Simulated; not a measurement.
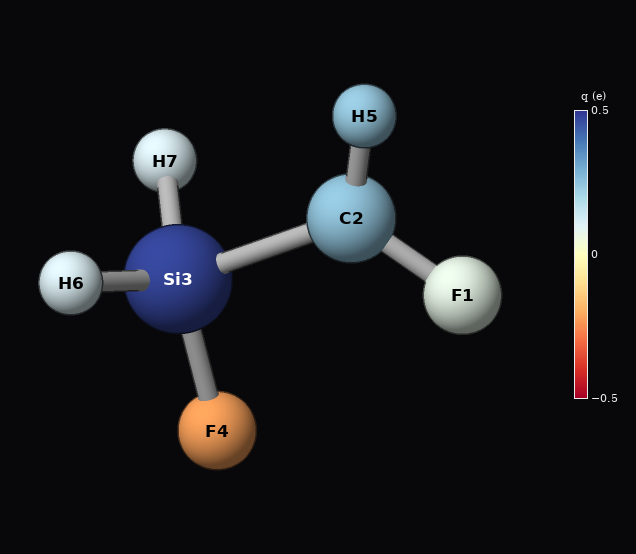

Atoms are coloured by their Mulliken charges. State: charge +1, singlet. The computed structure is the end point of a PBE0-D4/def2-TZVP optimisation. No frequency run is at hand to confirm it as a minimum. Level of theory: RKS PBE0-D4/def2-TZVP.

Which atom carries the highest charge (most positive or least negative)?

Answer. Si3 (0.47 e).

And the lowest?

Answer. F4 (−0.22 e).

List the Mulliken charges.

```csv
atom,value (e)
F1,0.07
C2,0.24
Si3,0.47
F4,−0.22
H5,0.23
H6,0.10
H7,0.10
```

Mulliken values depend strongly on the basis set and can even reverse the polarity of a bond.

The PBE0-D4/def2-TZVP run behind this (7 atoms in its input) took 22 s of wall time on 2 threads of Arm Neoverse V1. The host was shared with other jobs. The program was a development build.
